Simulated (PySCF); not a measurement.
**Run report: C7H11Cl, NMR shielding calculation**

- system: C7H11Cl
- method: GIAO KT3/3-21G NMR shielding, non-relativistic, gas phase (PySCF 2.14.0)

The geometry comes from this level: GFN2-xTB. It belongs to a series of runs on one base structure; here: KT3/3-21G; grid level 1. Figures and captions count atoms from 1; the log counts them from 0 in places.

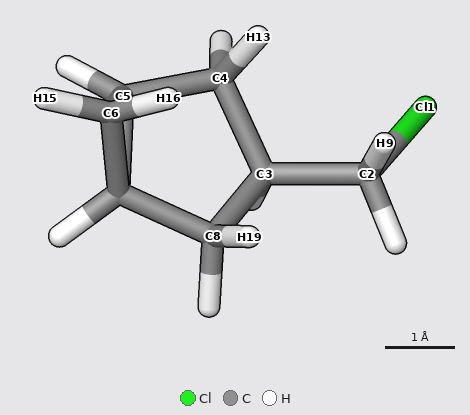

**Figure 1.** The structure (stick view, seen at a tilt; atoms are numbered from 1 in the order of the input). Bond lengths as drawn: C–C 1.50 to 1.54 Å, C–Cl 1.79 Å and C–H 1.08 to 1.09 Å.

Input file:
```
{"job": {"kind": "nmr", "xc": "KT3", "basis": "3-21G", "pop": false, "grid": 1}, "charge": 0, "multiplicity": 1}
Cl     3.074488     0.540444    -1.557070
C      2.221152     0.287525    -0.009213
C      0.892640    -0.411357    -0.234891
C     -0.105983     0.419363    -1.062674
C     -1.475330    -0.003986    -0.566354
C     -1.960531     0.643328     0.694804
C     -1.304324    -0.702709     0.752172
C      0.174055    -0.723404     1.093862
H      2.082446     1.273238     0.437196
H      2.882948    -0.311010     0.617525
H      1.077827    -1.353678    -0.759185
H      0.013051     0.229272    -2.128012
H      0.057311     1.485871    -0.892296
H     -2.196931    -0.337325    -1.296989
H     -3.025841     0.698329     0.863725
H     -1.414840     1.493808     1.076079
H     -1.895448    -1.565306     1.021080
H      0.481351    -1.690392     1.489755
H      0.412155     0.037240     1.841295
```

The first line tells a small driver script what to run in PySCF; the rest is the geometry in Å.

Run as:
```bash
OMP_NUM_THREADS=1 python <driver script> task.json out
```

The program's output:
```
final grid: 69768 points
cycle   1  E = -737.3079111385  dE =  4.634e-01  |g| = 4.301e-01  |ddm| = 4.334e+00
cycle   2  E = -737.2767493927  dE =  3.116e-02  |g| = 5.563e-01  |ddm| = 1.566e+00
cycle   3  E = -737.3628258114  dE = -8.608e-02  |g| = 5.194e-02  |ddm| = 9.343e-01
cycle   4  E = -737.3634931373  dE = -6.673e-04  |g| = 1.923e-02  |ddm| = 1.182e-01
cycle   5  E = -737.3635870711  dE = -9.393e-05  |g| = 4.647e-03  |ddm| = 3.011e-02
cycle   6  E = -737.3635926380  dE = -5.567e-06  |g| = 1.224e-03  |ddm| = 8.503e-03
cycle   7  E = -737.3635930728  dE = -4.347e-07  |g| = 1.865e-04  |ddm| = 2.098e-03
cycle   8  E = -737.3635930813  dE = -8.576e-09  |g| = 8.308e-05  |ddm| = 4.254e-04
cycle   9  E = -737.3635930833  dE = -1.933e-09  |g| = 1.094e-05  |ddm| = 1.473e-04
cycle  10  E = -737.3635930833  dE = -3.433e-11  |g| = 3.277e-06  |ddm| = 2.301e-05
converged SCF energy = -737.3635930833

GIAO shielding tensors (ppm)
atom      isotropic    diamagn.    paramagn.     s11        s22        s33       span
  0 Cl     885.675    1140.024    -254.349    744.074    827.913   1085.038    340.964
  1 C      158.897     246.073     -87.176    131.078    160.271    185.343     54.264
  2 C      157.036     233.037     -76.001    114.855    163.905    192.348     77.493
  3 C      169.016     236.149     -67.134    146.282    169.552    191.214     44.932
  4 C      184.413     242.522     -58.109    146.705    181.619    224.915     78.210
  5 C      182.781     252.407     -69.626    163.845    176.397    208.101     44.256
  6 C      183.607     244.315     -60.708    144.282    181.692    224.846     80.564
  7 C      171.264     237.928     -66.664    148.074    172.283    193.434     45.360
  8 H       30.245      28.054       2.191     24.297     31.888     34.549     10.251
  9 H       29.842      30.663      -0.821     22.590     31.364     35.573     12.983
 10 H       30.630      30.071       0.558     27.189     29.933     34.768      7.579
 11 H       30.629      29.412       1.217     24.821     30.834     36.231     11.410
 12 H       31.964      26.933       5.031     25.817     32.823     37.253     11.435
 13 H       31.936      32.370      -0.434     25.172     28.435     42.202     17.030
 14 H       31.959      33.670      -1.711     26.433     27.254     42.190     15.757
 15 H       33.142      28.480       4.662     26.962     33.107     39.358     12.396
 16 H       31.908      32.963      -1.055     25.080     28.436     42.207     17.127
 17 H       31.186      30.949       0.237     25.942     29.779     37.838     11.896
 18 H       32.173      28.088       4.085     26.673     32.191     37.655     10.982
```

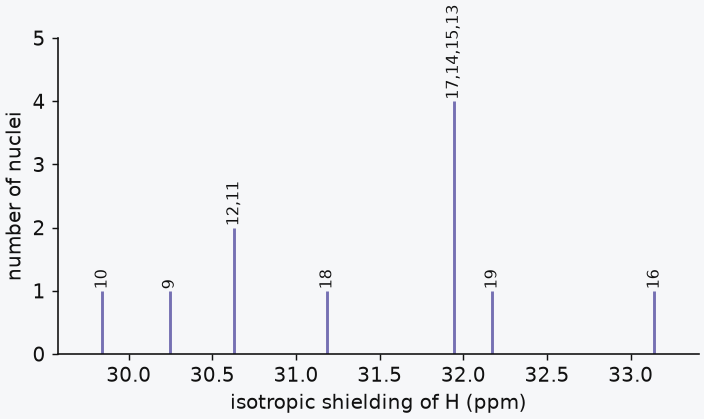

**Figure 2.** Isotropic shieldings of the hydrogen nuclei in this fixed geometry, labelled by atom number; shielding grows to the right, so chemical shift grows to the left. The least shielded is H10 (29.8 ppm), the most shielded H16 (33.1 ppm).

Summary:

```json
{"quantity": "outcome", "value": "converged"}
{"quantity": "total energy", "value": "−737.363593 hartree"}
{"quantity": "HOMO", "value": "−6.47 eV"}
{"quantity": "LUMO", "value": "0.35 eV"}
{"quantity": "dipole moment", "value": "2.39 D"}
{"quantity": "isotropic shielding, Cl", "value": "885.7 ppm"}
{"quantity": "isotropic shielding, C", "value": "157.0 to 184.4 ppm"}
{"quantity": "isotropic shielding, H", "value": "29.8 to 33.1 ppm"}
{"quantity": "hardware", "value": "1 CPU thread, shared host"}
{"quantity": "wall time", "value": "8.9 s"}
{"quantity": "peak memory", "value": "0.55 GiB"}
```

Settings chosen away from the usual ones: KT3/3-21G; grid level 1.

Hardware used: one thread of Intel Xeon Platinum 8488C. The machine was shared with other jobs.
